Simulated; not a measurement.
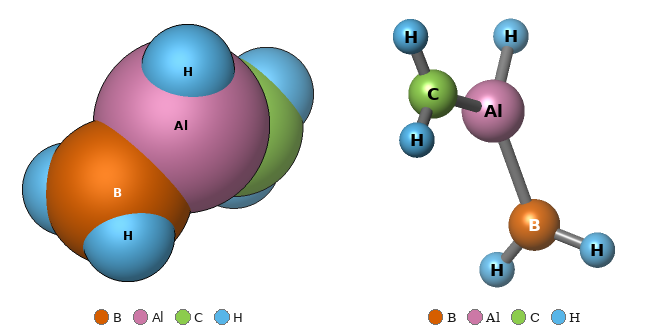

Two views of one molecule.

State: neutral, doublet. Computed geometry: PBE0-D4/def2-TZVP optimisation. No frequency run is at hand to confirm it as a minimum.

Question: Which formula does it have?

Answer: CH5AlB, 8 atoms: 1 carbon, 5 hydrogen, 1 aluminium and 1 boron.

Question: Give a SMILES string for it.

Answer: [BH2][AlH][CH2]

Question: What is the point group of this geometry?

Answer: Cs.

The PBE0-D4/def2-TZVP relaxation behind this (8 atoms in its input) took 61 s (wall time) on 2 threads of Arm Neoverse V2. The host was shared, so the time is rough. The program was a development build.
